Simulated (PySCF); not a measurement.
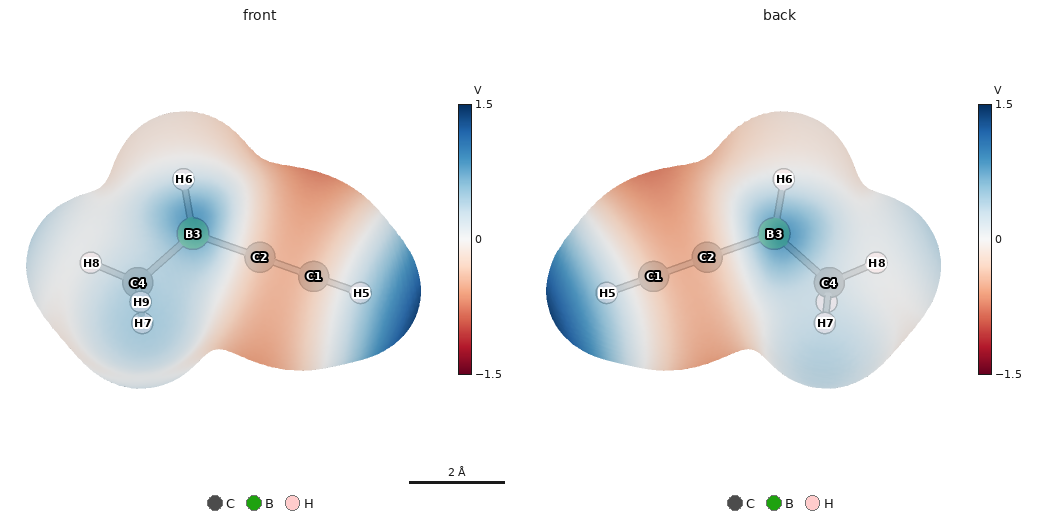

*C₃H₅B (SMILES C#CBC). The electrostatic potential painted on the density surface at 0.001 e/bohr³, seen from the front and from behind; red is negative and blue positive.*

Geometry: GFN2-xTB.

Computed with PySCF 2.14.0, PBE0/pcSseg-1, SCF density, gas phase, non-relativistic.

```yaml
atoms:
  - { symbol: C, position_ang: [2.2525, -0.6774, -0.2590] }
  - { symbol: C, position_ang: [1.2374, -0.0383, -0.1332] }
  - { symbol: B, position_ang: [-0.0320, 0.7528, 0.0253] }
  - { symbol: C, position_ang: [-1.4020, -0.0160, 0.1247] }
  - { symbol: H, position_ang: [3.1412, -1.2303, -0.3677] }
  - { symbol: H, position_ang: [0.0300, 1.9223, 0.0862] }
  - { symbol: H, position_ang: [-1.5000, -0.7680, -0.6573] }
  - { symbol: H, position_ang: [-2.2769, 0.6279, 0.0901] }
  - { symbol: H, position_ang: [-1.4367, -0.5670, 1.0656] }
```

Question: Which sites attract a positive test charge, and which a negative one?

Answer: A positive charge is drawn to the negative regions and a negative charge to the positive ones. The most negative region (about −0.7 V) lies over C1 and C2, the most positive (about +1.4 V) over H5.

Question: What dipole moment does the calculation give?

Answer: Its dipole moment is 0.76 D.

Time and hardware: the PBE0/pcSseg-1 NMR shielding run behind this (9 atoms in its input) took 5.4 s (wall time) on one thread of Arm Neoverse V2, with a peak memory of 0.41 GiB. The host was shared, so the time is rough.
